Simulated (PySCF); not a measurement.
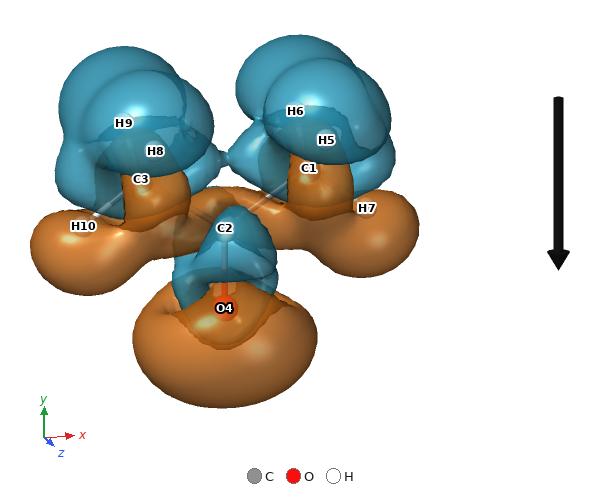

Figure. C3H6O, SMILES `CC(C)=O`. Change of the electron density in a uniform field of 0.10 V/Å along −y (arrow), surfaces at ±0.0004 e/Å³ (light blue: gain, orange: loss).

Level of theory: B3LYP/def2-SVPD (PySCF), at a geometry from GFN2-xTB. No frequency check shows the geometry to be a minimum.

The field was applied in both directions; the picture shows the one opposite to the script's first.

How large is the response?

Answer. The induced dipole is 0.23 D (along the field); α along this axis, from the fields in both directions, is 46 bohr³ (6.8 Å³).

The PySCF run took 27 s on 1 thread of Intel(R) Xeon(R) Platinum 8259CL CPU @ 2.50GHz (Skylake/Cascade Lake), with other jobs on the host, peak memory 0.62 GiB.
